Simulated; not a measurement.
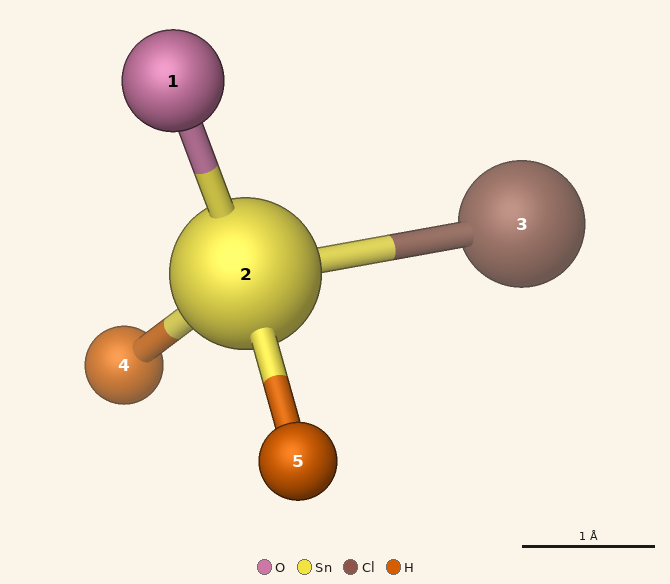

Figure made from data computed with an electronic-structure code.

Orthographic view. Distant atoms are faded towards the background colour. The species has charge −1 and is a spin singlet. Geometry: atoms displaced at random (about 0.015 Å) from a stationary point of GFN2-xTB.

Give the geometry as a Z-matrix, atoms in numerical order, with these reference atoms: 2 to 1; 3 to 2, 1; 4 to 2, 1, 3; 5 to 2, 4, 1.

```
O  
Sn   1   1.764
Cl   2   2.405   1   110.8
H    2   1.746   1   120.8   3  -116.5
H    2   1.745   4   101.1   1   135.8
```

Cost: the CCSD(T)/def2-TZVPPD run behind this (5 atoms in its input) needed 4.2 min (wall time) on 4 threads (processor not recorded). The program was a development build.
